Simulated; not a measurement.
**Molecular dynamics of SiH3OF (part 1 of 3)**

- system: SiH3OF
- method: RKS r2SCANh-D4/def2-SVP

It belongs to a series of runs on one base structure; here: dynamics from the highest image of the converged band. Figures and captions count atoms from 1; the log counts them from 0 in places.

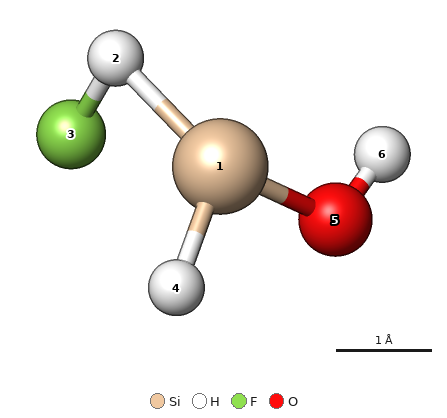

**Figure 1.** The input geometry (ball-and-stick view, seen at a tilt; atoms are numbered from 1 in the order of the input). Bond lengths as drawn: F–H 1.15 Å, H–O 0.96 Å, H–Si 1.50 to 1.67 Å and O–Si 1.66 Å.

**The input**
```yaml
crystal:
  periodic: [false, false, false]
  atoms:
    - { symbol: Si, position_ang: [-0.359766, 0.104228, 0.359369] }
    - { symbol: H, position_ang: [0.968385, 0.017505, 1.365879] }
    - { symbol: F, position_ang: [1.632557, -0.071162, 0.43551] }
    - { symbol: H, position_ang: [-0.457899, 1.172796, -0.685588] }
    - { symbol: O, position_ang: [-0.901597, -1.216995, -0.488049] }
    - { symbol: H, position_ang: [-0.988081, -2.022372, 0.03228] }
basis:
  gaussian: { orbitals: def2-SVP }
hamiltonian:
  xc: r2scanh
  dispersion: d4
md:
  timestep: 0.5
  n_steps: 200
  ensemble: nve
  temperature: 100.0
  initial_velocities: maxwell_boltzmann
  seed: 3880
```

Run on 1 thread of Intel Xeon (Granite Rapids), 32 GiB of memory available, shared host.

Launched with:
```bash
dft run input.yaml --threads 1 --pin off --max-ram 2048MiB --backend cpu --events-out ev --progress --plain --runs-dir out
```

**Output**
```
Engine: dft, x86_64-unknown-linux-gnu
Functional definition: r2SCANh
  parameter a = 0.1
  parameter k0 = 0.174
  parameter k1 = 0.065
  parameter a1 = 4.9479
  exchange = (1 - a)*r2scan_x(k0 = k0, k1 = k1, a1 = a1) + a*exact_x
  correlation = r2scan_c
620 factors; integrals over basis functions are off by at most 3.5e-4 eV
mean field evaluation 1: about -12675.2151 eV, gradient 5.2e1 eV
mean field evaluation 2: about -12659.7386 eV, gradient 1.0e2 eV
mean field evaluation 4: about -12679.7132 eV, gradient 7.2e0 eV
mean field evaluation 8: about -12679.8092 eV, gradient 2.2e-1 eV
mean field evaluation 16: about -12679.8093 eV, gradient 5.0e-5 eV
mean field -12679.80930712 eV, -465.9743973533 hartree, gradient 5.0e-5 eV, S^2 0.000000; 0 other end points of the search recorded, 0 dependent functions left out
the calculation of the forces begins
reference -12679.80931418 eV, -465.9743976128 hartree; 17, 17 occupied and 44, 44 virtual orbitals, 620 factors
md step     0: t =     0.00 fs  T =   100.0 K  F+E_penalty+E_count = -12679.82756309 eV  E_kin = 0.051704 eV  conserved = -12679.77585909 eV  (24 SCF iters)
these checks for a lower state are left out or cut short: starts, cluster_reference, orbital_swaps, neighbouring_geometries, increment
620 factors; integrals over basis functions are off by at most 3.5e-4 eV
mean field -12679.80879130 eV, -465.9743783973 hartree, gradient 2.7e-5 eV, S^2 0.000000; 0 other end points of the search recorded, 0 dependent functions left out
the calculation of the forces begins
reference -12679.80879837 eV, -465.9743786569 hartree; 17, 17 occupied and 44, 44 virtual orbitals, 620 factors
md step     1: t =     0.50 fs  T =    99.1 K  F+E_penalty+E_count = -12679.82706663 eV  E_kin = 0.051213 eV  conserved = -12679.77585350 eV  (25 SCF iters)
[... from here on the SCF iterations and repeated set-up lines of each step are left out, up to the last step ...]
md step     2: t =     1.00 fs  T =    95.9 K  F+E_penalty+E_count = -12679.82544017 eV  E_kin = 0.049600 eV  conserved = -12679.77584035 eV  (25 SCF iters)
md step     3: t =     1.50 fs  T =    91.0 K  F+E_penalty+E_count = -12679.82289146 eV  E_kin = 0.047071 eV  conserved = -12679.77582079 eV  (25 SCF iters)
md step     4: t =     2.00 fs  T =    85.0 K  F+E_penalty+E_count = -12679.81972695 eV  E_kin = 0.043929 eV  conserved = -12679.77579799 eV  (25 SCF iters)
md step     5: t =     2.50 fs  T =    78.4 K  F+E_penalty+E_count = -12679.81631086 eV  E_kin = 0.040537 eV  conserved = -12679.77577364 eV  (25 SCF iters)
md step     6: t =     3.00 fs  T =    72.1 K  F+E_penalty+E_count = -12679.81302817 eV  E_kin = 0.037278 eV  conserved = -12679.77575047 eV  (25 SCF iters)
md step     7: t =     3.50 fs  T =    66.8 K  F+E_penalty+E_count = -12679.81024557 eV  E_kin = 0.034515 eV  conserved = -12679.77573043 eV  (25 SCF iters)
md step     8: t =     4.00 fs  T =    63.0 K  F+E_penalty+E_count = -12679.80828094 eV  E_kin = 0.032566 eV  conserved = -12679.77571487 eV  (25 SCF iters)
md step     9: t =     4.50 fs  T =    61.3 K  F+E_penalty+E_count = -12679.80738137 eV  E_kin = 0.031677 eV  conserved = -12679.77570448 eV  (25 SCF iters)
md step    10: t =     5.00 fs  T =    61.9 K  F+E_penalty+E_count = -12679.80771200 eV  E_kin = 0.032013 eV  conserved = -12679.77569923 eV  (25 SCF iters)
md step    11: t =     5.50 fs  T =    65.1 K  F+E_penalty+E_count = -12679.80935650 eV  E_kin = 0.033658 eV  conserved = -12679.77569837 eV  (25 SCF iters)
md step    12: t =     6.00 fs  T =    70.8 K  F+E_penalty+E_count = -12679.81232953 eV  E_kin = 0.036630 eV  conserved = -12679.77569998 eV  (25 SCF iters)
md step    13: t =     6.50 fs  T =    79.1 K  F+E_penalty+E_count = -12679.81660316 eV  E_kin = 0.040901 eV  conserved = -12679.77570254 eV  (25 SCF iters)
md step    14: t =     7.00 fs  T =    89.8 K  F+E_penalty+E_count = -12679.82214075 eV  E_kin = 0.046438 eV  conserved = -12679.77570299 eV  (25 SCF iters)
md step    15: t =     7.50 fs  T =   103.0 K  F+E_penalty+E_count = -12679.82894300 eV  E_kin = 0.053245 eV  conserved = -12679.77569841 eV  (25 SCF iters)
md step    16: t =     8.00 fs  T =   118.8 K  F+E_penalty+E_count = -12679.83709658 eV  E_kin = 0.061411 eV  conserved = -12679.77568531 eV  (25 SCF iters)
md step    17: t =     8.50 fs  T =   137.6 K  F+E_penalty+E_count = -12679.84682613 eV  E_kin = 0.071165 eV  conserved = -12679.77566102 eV  (25 SCF iters)
md step    18: t =     9.00 fs  T =   160.4 K  F+E_penalty+E_count = -12679.85854103 eV  E_kin = 0.082918 eV  conserved = -12679.77562297 eV  (25 SCF iters)
md step    19: t =     9.50 fs  T =   188.2 K  F+E_penalty+E_count = -12679.87287699 eV  E_kin = 0.097308 eV  conserved = -12679.77556923 eV  (24 SCF iters)
md step    20: t =    10.00 fs  T =   222.9 K  F+E_penalty+E_count = -12679.89072801 eV  E_kin = 0.115229 eV  conserved = -12679.77549863 eV  (25 SCF iters)
md step    21: t =    10.50 fs  T =   266.6 K  F+E_penalty+E_count = -12679.91326705 eV  E_kin = 0.137856 eV  conserved = -12679.77541065 eV  (25 SCF iters)
md step    22: t =    11.00 fs  T =   322.3 K  F+E_penalty+E_count = -12679.94195521 eV  E_kin = 0.166649 eV  conserved = -12679.77530581 eV  (25 SCF iters)
md step    23: t =    11.50 fs  T =   393.3 K  F+E_penalty+E_count = -12679.97853689 eV  E_kin = 0.203351 eV  conserved = -12679.77518628 eV  (25 SCF iters)
md step    24: t =    12.00 fs  T =   483.4 K  F+E_penalty+E_count = -12680.02501139 eV  E_kin = 0.249956 eV  conserved = -12679.77505576 eV  (25 SCF iters)
md step    25: t =    12.50 fs  T =   597.0 K  F+E_penalty+E_count = -12680.08357592 eV  E_kin = 0.308655 eV  conserved = -12679.77492094 eV  (25 SCF iters)
md step    26: t =    13.00 fs  T =   738.3 K  F+E_penalty+E_count = -12680.15652680 eV  E_kin = 0.381735 eV  conserved = -12679.77479222 eV  (24 SCF iters)
md step    27: t =    13.50 fs  T =   911.8 K  F+E_penalty+E_count = -12680.24611691 eV  E_kin = 0.471432 eV  conserved = -12679.77468500 eV  (24 SCF iters)
md step    28: t =    14.00 fs  T =  1121.2 K  F+E_penalty+E_count = -12680.35434386 eV  E_kin = 0.579730 eV  conserved = -12679.77461409 eV  (24 SCF iters, 3 dispersion substeps)
md step    29: t =    14.50 fs  T =  1369.5 K  F+E_penalty+E_count = -12680.48270474 eV  E_kin = 0.708097 eV  conserved = -12679.77460776 eV  (24 SCF iters, 3 dispersion substeps)
md step    30: t =    15.00 fs  T =  1657.9 K  F+E_penalty+E_count = -12680.63187522 eV  E_kin = 0.857189 eV  conserved = -12679.77468618 eV  (24 SCF iters, 3 dispersion substeps)
md step    31: t =    15.50 fs  T =  1985.3 K  F+E_penalty+E_count = -12680.80137024 eV  E_kin = 1.026495 eV  conserved = -12679.77487477 eV  (24 SCF iters, 3 dispersion substeps)
md step    32: t =    16.00 fs  T =  2348.0 K  F+E_penalty+E_count = -12680.98922309 eV  E_kin = 1.214027 eV  conserved = -12679.77519649 eV  (23 SCF iters, 3 dispersion substeps)
md step    33: t =    16.50 fs  T =  2738.8 K  F+E_penalty+E_count = -12681.19174865 eV  E_kin = 1.416093 eV  conserved = -12679.77565611 eV  (23 SCF iters, 3 dispersion substeps)
md step    34: t =    17.00 fs  T =  3147.3 K  F+E_penalty+E_count = -12681.40350255 eV  E_kin = 1.627269 eV  conserved = -12679.77623405 eV  (24 SCF iters, 3 dispersion substeps)
md step    35: t =    17.50 fs  T =  3559.9 K  F+E_penalty+E_count = -12681.61751798 eV  E_kin = 1.840628 eV  conserved = -12679.77689044 eV  (24 SCF iters, 3 dispersion substeps)
md step    36: t =    18.00 fs  T =  3961.6 K  F+E_penalty+E_count = -12681.82586317 eV  E_kin = 2.048310 eV  conserved = -12679.77755339 eV  (24 SCF iters, 3 dispersion substeps)
md step    37: t =    18.50 fs  T =  4337.0 K  F+E_penalty+E_count = -12682.02054946 eV  E_kin = 2.242397 eV  conserved = -12679.77815250 eV  (24 SCF iters, 3 dispersion substeps)
md step    38: t =    19.00 fs  T =  4672.5 K  F+E_penalty+E_count = -12682.19447610 eV  E_kin = 2.415852 eV  conserved = -12679.77862437 eV  (24 SCF iters, 3 dispersion substeps)
md step    39: t =    19.50 fs  T =  4957.6 K  F+E_penalty+E_count = -12682.34223106 eV  E_kin = 2.563299 eV  conserved = -12679.77893157 eV  (25 SCF iters, 3 dispersion substeps)
md step    40: t =    20.00 fs  T =  5186.1 K  F+E_penalty+E_count = -12682.46052112 eV  E_kin = 2.681445 eV  conserved = -12679.77907575 eV  (24 SCF iters, 3 dispersion substeps)
md step    41: t =    20.50 fs  T =  5355.6 K  F+E_penalty+E_count = -12682.54816034 eV  E_kin = 2.769083 eV  conserved = -12679.77907751 eV  (23 SCF iters, 3 dispersion substeps)
md step    42: t =    21.00 fs  T =  5467.3 K  F+E_penalty+E_count = -12682.60576211 eV  E_kin = 2.826788 eV  conserved = -12679.77897391 eV  (24 SCF iters, 3 dispersion substeps)
md step    43: t =    21.50 fs  T =  5524.6 K  F+E_penalty+E_count = -12682.63525446 eV  E_kin = 2.856450 eV  conserved = -12679.77880462 eV  (24 SCF iters, 3 dispersion substeps)
md step    44: t =    22.00 fs  T =  5532.9 K  F+E_penalty+E_count = -12682.63935659 eV  E_kin = 2.860750 eV  conserved = -12679.77860634 eV  (23 SCF iters, 3 dispersion substeps)
md step    45: t =    22.50 fs  T =  5498.0 K  F+E_penalty+E_count = -12682.62107941 eV  E_kin = 2.842672 eV  conserved = -12679.77840713 eV  (23 SCF iters, 3 dispersion substeps)
md step    46: t =    23.00 fs  T =  5425.3 K  F+E_penalty+E_count = -12682.58333488 eV  E_kin = 2.805113 eV  conserved = -12679.77822148 eV  (27 SCF iters, 3 dispersion substeps)
md step    47: t =    23.50 fs  T =  5320.0 K  F+E_penalty+E_count = -12682.52872629 eV  E_kin = 2.750664 eV  conserved = -12679.77806213 eV  (28 SCF iters, 3 dispersion substeps)
md step    48: t =    24.00 fs  T =  5186.3 K  F+E_penalty+E_count = -12682.45947306 eV  E_kin = 2.681542 eV  conserved = -12679.77793070 eV  (28 SCF iters, 3 dispersion substeps)
md step    49: t =    24.50 fs  T =  5027.8 K  F+E_penalty+E_count = -12682.37741703 eV  E_kin = 2.599587 eV  conserved = -12679.77782963 eV  (28 SCF iters, 3 dispersion substeps)
md step    50: t =    25.00 fs  T =  4847.4 K  F+E_penalty+E_count = -12682.28403413 eV  E_kin = 2.506284 eV  conserved = -12679.77775027 eV  (28 SCF iters, 3 dispersion substeps)
md step    51: t =    25.50 fs  T =  4647.3 K  F+E_penalty+E_count = -12682.18051903 eV  E_kin = 2.402832 eV  conserved = -12679.77768695 eV  (28 SCF iters, 3 dispersion substeps)
md step    52: t =    26.00 fs  T =  4429.6 K  F+E_penalty+E_count = -12682.06790199 eV  E_kin = 2.290271 eV  conserved = -12679.77763144 eV  (28 SCF iters, 3 dispersion substeps)
md step    53: t =    26.50 fs  T =  4196.2 K  F+E_penalty+E_count = -12681.94719479 eV  E_kin = 2.169629 eV  conserved = -12679.77756601 eV  (27 SCF iters, 3 dispersion substeps)
md step    54: t =    27.00 fs  T =  3949.7 K  F+E_penalty+E_count = -12681.81961157 eV  E_kin = 2.042130 eV  conserved = -12679.77748167 eV  (27 SCF iters, 3 dispersion substeps)
md step    55: t =    27.50 fs  T =  3692.9 K  F+E_penalty+E_count = -12681.68675556 eV  E_kin = 1.909392 eV  conserved = -12679.77736366 eV  (27 SCF iters, 3 dispersion substeps)
md step    56: t =    28.00 fs  T =  3430.2 K  F+E_penalty+E_count = -12681.55077981 eV  E_kin = 1.773568 eV  conserved = -12679.77721153 eV  (24 SCF iters, 3 dispersion substeps)
md step    57: t =    28.50 fs  T =  3167.0 K  F+E_penalty+E_count = -12681.41447792 eV  E_kin = 1.637471 eV  conserved = -12679.77700712 eV  (24 SCF iters, 3 dispersion substeps)
md step    58: t =    29.00 fs  T =  2910.1 K  F+E_penalty+E_count = -12681.28141195 eV  E_kin = 1.504651 eV  conserved = -12679.77676045 eV  (24 SCF iters, 3 dispersion substeps)
md step    59: t =    29.50 fs  T =  2667.8 K  F+E_penalty+E_count = -12681.15584044 eV  E_kin = 1.379361 eV  conserved = -12679.77647970 eV  (24 SCF iters, 3 dispersion substeps)
md step    60: t =    30.00 fs  T =  2449.3 K  F+E_penalty+E_count = -12681.04256762 eV  E_kin = 1.266376 eV  conserved = -12679.77619186 eV  (24 SCF iters, 3 dispersion substeps)
md step    61: t =    30.50 fs  T =  2264.1 K  F+E_penalty+E_count = -12680.94658798 eV  E_kin = 1.170652 eV  conserved = -12679.77593579 eV  (24 SCF iters, 3 dispersion substeps)
md step    62: t =    31.00 fs  T =  2121.0 K  F+E_penalty+E_count = -12680.87239999 eV  E_kin = 1.096629 eV  conserved = -12679.77577101 eV  (24 SCF iters, 3 dispersion substeps)
md step    63: t =    31.50 fs  T =  2025.6 K  F+E_penalty+E_count = -12680.82306215 eV  E_kin = 1.047295 eV  conserved = -12679.77576741 eV  (23 SCF iters, 3 dispersion substeps)
md step    64: t =    32.00 fs  T =  1979.1 K  F+E_penalty+E_count = -12680.79927353 eV  E_kin = 1.023281 eV  conserved = -12679.77599236 eV  (24 SCF iters, 3 dispersion substeps)
md step    65: t =    32.50 fs  T =  1976.8 K  F+E_penalty+E_count = -12680.79854970 eV  E_kin = 1.022063 eV  conserved = -12679.77648699 eV  (24 SCF iters, 3 dispersion substeps)
md step    66: t =    33.00 fs  T =  2006.5 K  F+E_penalty+E_count = -12680.81468207 eV  E_kin = 1.037440 eV  conserved = -12679.77724168 eV  (24 SCF iters, 3 dispersion substeps)
md step    67: t =    33.50 fs  T =  2050.1 K  F+E_penalty+E_count = -12680.83812685 eV  E_kin = 1.060001 eV  conserved = -12679.77812587 eV  (24 SCF iters, 3 dispersion substeps)
md step    68: t =    34.00 fs  T =  2087.7 K  F+E_penalty+E_count = -12680.85825276 eV  E_kin = 1.079412 eV  conserved = -12679.77884082 eV  (24 SCF iters, 3 dispersion substeps)
md step    69: t =    34.50 fs  T =  2106.2 K  F+E_penalty+E_count = -12680.86791328 eV  E_kin = 1.088972 eV  conserved = -12679.77894139 eV  (27 SCF iters, 3 dispersion substeps)
md step    70: t =    35.00 fs  T =  2111.3 K  F+E_penalty+E_count = -12680.86971351 eV  E_kin = 1.091652 eV  conserved = -12679.77806188 eV  (24 SCF iters, 3 dispersion substeps)
md step    71: t =    35.50 fs  T =  2136.4 K  F+E_penalty+E_count = -12680.88083239 eV  E_kin = 1.104585 eV  conserved = -12679.77624773 eV  (27 SCF iters, 3 dispersion substeps)
md step    72: t =    36.00 fs  T =  2237.3 K  F+E_penalty+E_count = -12680.93109009 eV  E_kin = 1.156785 eV  conserved = -12679.77430545 eV  (27 SCF iters, 3 dispersion substeps)
md step    73: t =    36.50 fs  T =  2469.4 K  F+E_penalty+E_count = -12681.05032112 eV  E_kin = 1.276779 eV  conserved = -12679.77354213 eV  (28 SCF iters, 3 dispersion substeps)
md step    74: t =    37.00 fs  T =  2852.0 K  F+E_penalty+E_count = -12681.24939918 eV  E_kin = 1.474586 eV  conserved = -12679.77481303 eV  (27 SCF iters, 3 dispersion substeps)
md step    75: t =    37.50 fs  T =  3347.3 K  F+E_penalty+E_count = -12681.50841632 eV  E_kin = 1.730710 eV  conserved = -12679.77770584 eV  (27 SCF iters, 3 dispersion substeps)
md step    76: t =    38.00 fs  T =  3872.3 K  F+E_penalty+E_count = -12681.78295083 eV  E_kin = 2.002122 eV  conserved = -12679.78082916 eV  (27 SCF iters, 3 dispersion substeps)
md step    77: t =    38.50 fs  T =  4334.7 K  F+E_penalty+E_count = -12682.02411840 eV  E_kin = 2.241192 eV  conserved = -12679.78292611 eV  (26 SCF iters, 3 dispersion substeps)
md step    78: t =    39.00 fs  T =  4668.3 K  F+E_penalty+E_count = -12682.19725095 eV  E_kin = 2.413696 eV  conserved = -12679.78355449 eV  (24 SCF iters, 3 dispersion substeps)
md step    79: t =    39.50 fs  T =  4846.9 K  F+E_penalty+E_count = -12682.28901902 eV  E_kin = 2.506019 eV  conserved = -12679.78300048 eV  (26 SCF iters, 3 dispersion substeps)
md step    80: t =    40.00 fs  T =  4878.0 K  F+E_penalty+E_count = -12682.30396752 eV  E_kin = 2.522147 eV  conserved = -12679.78182093 eV  (26 SCF iters, 3 dispersion substeps)
md step    81: t =    40.50 fs  T =  4789.4 K  F+E_penalty+E_count = -12682.25677357 eV  E_kin = 2.476302 eV  conserved = -12679.78047199 eV  (26 SCF iters, 3 dispersion substeps)
md step    82: t =    41.00 fs  T =  4615.0 K  F+E_penalty+E_count = -12682.16537644 eV  E_kin = 2.386147 eV  conserved = -12679.77922899 eV  (28 SCF iters, 3 dispersion substeps)
md step    83: t =    41.50 fs  T =  4387.6 K  F+E_penalty+E_count = -12682.04680006 eV  E_kin = 2.268585 eV  conserved = -12679.77821551 eV  (27 SCF iters, 3 dispersion substeps)
md step    84: t =    42.00 fs  T =  4134.7 K  F+E_penalty+E_count = -12681.91523600 eV  E_kin = 2.137783 eV  conserved = -12679.77745341 eV  (27 SCF iters, 3 dispersion substeps)
md step    85: t =    42.50 fs  T =  3876.6 K  F+E_penalty+E_count = -12681.78129145 eV  E_kin = 2.004368 eV  conserved = -12679.77692359 eV  (27 SCF iters, 3 dispersion substeps)
md step    86: t =    43.00 fs  T =  3627.3 K  F+E_penalty+E_count = -12681.65204294 eV  E_kin = 1.875464 eV  conserved = -12679.77657934 eV  (27 SCF iters, 3 dispersion substeps)
md step    87: t =    43.50 fs  T =  3395.7 K  F+E_penalty+E_count = -12681.53209929 eV  E_kin = 1.755706 eV  conserved = -12679.77639280 eV  (27 SCF iters, 3 dispersion substeps)
md step    88: t =    44.00 fs  T =  3186.8 K  F+E_penalty+E_count = -12681.42405096 eV  E_kin = 1.647724 eV  conserved = -12679.77632665 eV  (27 SCF iters, 3 dispersion substeps)
md step    89: t =    44.50 fs  T =  3002.7 K  F+E_penalty+E_count = -12681.32882267 eV  E_kin = 1.552495 eV  conserved = -12679.77632750 eV  (27 SCF iters, 3 dispersion substeps)
md step    90: t =    45.00 fs  T =  2843.4 K  F+E_penalty+E_count = -12681.24646355 eV  E_kin = 1.470128 eV  conserved = -12679.77633570 eV  (27 SCF iters, 3 dispersion substeps)
md step    91: t =    45.50 fs  T =  2709.3 K  F+E_penalty+E_count = -12681.17709058 eV  E_kin = 1.400807 eV  conserved = -12679.77628394 eV  (28 SCF iters, 3 dispersion substeps)
md step    92: t =    46.00 fs  T =  2602.9 K  F+E_penalty+E_count = -12681.12190624 eV  E_kin = 1.345796 eV  conserved = -12679.77611041 eV  (28 SCF iters, 3 dispersion substeps)
md step    93: t =    46.50 fs  T =  2530.3 K  F+E_penalty+E_count = -12681.08406220 eV  E_kin = 1.308271 eV  conserved = -12679.77579083 eV  (28 SCF iters, 3 dispersion substeps)
md step    94: t =    47.00 fs  T =  2501.9 K  F+E_penalty+E_count = -12681.06892602 eV  E_kin = 1.293561 eV  conserved = -12679.77536532 eV  (28 SCF iters, 3 dispersion substeps)
md step    95: t =    47.50 fs  T =  2530.6 K  F+E_penalty+E_count = -12681.08335281 eV  E_kin = 1.308397 eV  conserved = -12679.77495539 eV  (28 SCF iters, 3 dispersion substeps)
md step    96: t =    48.00 fs  T =  2628.5 K  F+E_penalty+E_count = -12681.13376509 eV  E_kin = 1.359025 eV  conserved = -12679.77473995 eV  (24 SCF iters, 3 dispersion substeps)
md step    97: t =    48.50 fs  T =  2801.7 K  F+E_penalty+E_count = -12681.22345859 eV  E_kin = 1.448578 eV  conserved = -12679.77488019 eV  (28 SCF iters, 3 dispersion substeps)
md step    98: t =    49.00 fs  T =  3045.7 K  F+E_penalty+E_count = -12681.35021321 eV  E_kin = 1.574769 eV  conserved = -12679.77544441 eV  (28 SCF iters, 3 dispersion substeps)
md step    99: t =    49.50 fs  T =  3344.1 K  F+E_penalty+E_count = -12681.50539736 eV  E_kin = 1.729020 eV  conserved = -12679.77637703 eV  (28 SCF iters, 3 dispersion substeps)
md step   100: t =    50.00 fs  T =  3670.2 K  F+E_penalty+E_count = -12681.67517534 eV  E_kin = 1.897616 eV  conserved = -12679.77755931 eV  (28 SCF iters, 3 dispersion substeps)
md step   101: t =    50.50 fs  T =  3990.5 K  F+E_penalty+E_count = -12681.84215723 eV  E_kin = 2.063260 eV  conserved = -12679.77889753 eV  (24 SCF iters, 3 dispersion substeps)
md step   102: t =    51.00 fs  T =  4266.9 K  F+E_penalty+E_count = -12681.98652077 eV  E_kin = 2.206169 eV  conserved = -12679.78035212 eV  (24 SCF iters, 3 dispersion substeps)
md step   103: t =    51.50 fs  T =  4458.8 K  F+E_penalty+E_count = -12682.08729946 eV  E_kin = 2.305391 eV  conserved = -12679.78190850 eV  (23 SCF iters, 3 dispersion substeps)
```

Cost: the r2SCANh-D4/def2-SVP dynamics run behind this (6 atoms in its input) needed 3.7 min of wall time on one thread of Intel Xeon 6975P-C (Granite Rapids). The machine was shared, so the time is rough. The program was a development build.
